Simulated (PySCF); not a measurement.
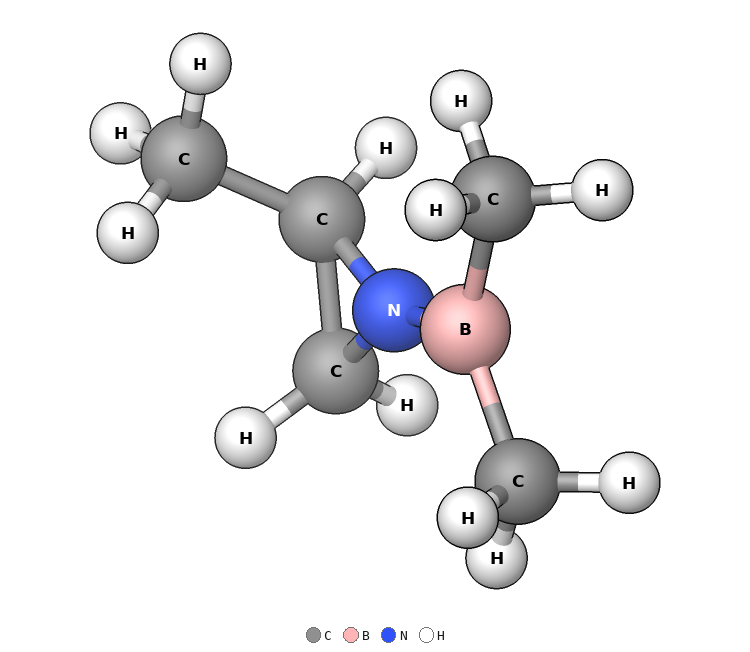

A ball-and-stick model of a molecule.

The geometry was computed by an optimisation with GFN2-xTB. No frequency run is at hand to confirm it as a minimum.

Which formula does it have?

Answer. C5H12BN, 19 atoms: 5 carbon, 12 hydrogen, 1 boron and 1 nitrogen.

Count the bonded pairs by element.

Answer. 12 C–H, 2 C–B, 2 C–N, 2 C–C, 1 B–N.

The TDDFT wB97X-D/def2-SVPD run behind this (19 atoms in its input) took 54 s on one thread (processor not recorded).
